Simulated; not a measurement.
# Single-point calculation, with input and output: C$_{8}$H$_{14}$ClHfNO (charge +1)

C$_{8}$H$_{14}$ClHfNO, charge +1, multiplicity 3, set up with UKS PBE-QIDH/def2-mTZVPP.

The geometry comes from this level: PBE0-D4/def2-TZVP.

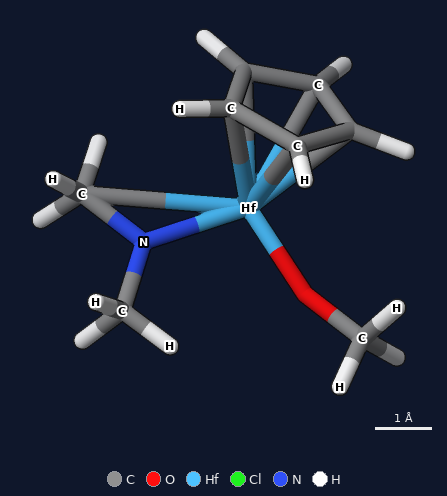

Fig. 1: The structure (stick view, seen on its broad side). Sticks mark near contacts.

### Input
```yaml
crystal:
  periodic: [false, false, false]
  atoms:
    - {symbol: C, position_ang: [-1.322226, -2.562368, -1.611994]}
    - {symbol: O, position_ang: [-0.886359, -1.277830, -1.322904]}
    - {symbol: Hf, position_ang: [0.244180, 0.133351, -0.700202]}
    - {symbol: Cl, position_ang: [0.939336, 1.400887, -2.619482]}
    - {symbol: N, position_ang: [-1.077818, 1.354883, 0.245337]}
    - {symbol: C, position_ang: [-2.463239, 1.077263, 0.528450]}
    - {symbol: C, position_ang: [-0.651152, 2.611615, 0.806880]}
    - {symbol: C, position_ang: [1.244541, -1.376168, 1.050109]}
    - {symbol: C, position_ang: [1.494597, -0.051601, 1.472527]}
    - {symbol: C, position_ang: [2.397607, 0.530231, 0.558163]}
    - {symbol: C, position_ang: [2.720231, -0.441656, -0.418311]}
    - {symbol: C, position_ang: [2.015360, -1.618508, -0.110230]}
    - {symbol: H, position_ang: [-2.359210, -2.695262, -1.284997]}
    - {symbol: H, position_ang: [-0.704450, -3.314115, -1.105472]}
    - {symbol: H, position_ang: [-1.277284, -2.748865, -2.689998]}
    - {symbol: H, position_ang: [-3.117068, 1.864640, 0.126175]}
    - {symbol: H, position_ang: [-2.655471, 1.018201, 1.611127]}
    - {symbol: H, position_ang: [-2.766993, 0.130170, 0.079011]}
    - {symbol: H, position_ang: [-1.243077, 3.447639, 0.408281]}
    - {symbol: H, position_ang: [0.394963, 2.822125, 0.562519]}
    - {symbol: H, position_ang: [-0.749338, 2.630308, 1.903905]}
    - {symbol: H, position_ang: [0.582690, -2.081198, 1.532495]}
    - {symbol: H, position_ang: [1.056613, 0.433594, 2.332003]}
    - {symbol: H, position_ang: [2.780718, 1.540073, 0.592471]}
    - {symbol: H, position_ang: [3.370427, -0.290415, -1.266614]}
    - {symbol: H, position_ang: [2.032422, -2.536975, -0.679260]}
basis:
  gaussian: {orbitals: def2-mTZVPP, nuclear_model: gaussian}
total_charge: 1
magnetization: {spin_polarized: true, initial_magnetization: 2}
hamiltonian: {xc: {name: PBE-QIDH}}
```

Launch command:
```bash
dft run in.yaml --threads 11 --pin off --events-out ev --progress --plain --max-ram 174080MiB --backend cuda --devices 0, --max-vram 75GiB
```

### The program's output
```
Error: a molecule whose nuclei and cores have a total charge of 106 cannot have a net charge of 1 together with 2 unpaired electrons
```

### What the run reported

| quantity | value |
| --- | --- |
| outcome | refused by the program |
| hardware | 11 CPU threads, shared host |

### What went wrong

The input was spoiled on purpose: the charge and multiplicity don't fit the number of electrons. The program refused the input: “a molecule whose nuclei and cores have a total charge of 106 cannot have a net charge of 1 together with 2 unpaired electrons”

The run behind this (26 atoms in its input) lasted 0.05 s of wall time on one NVIDIA H100 GPU, with 11 threads of AMD EPYC 7R13. The machine was shared with other jobs. The program was a development build.
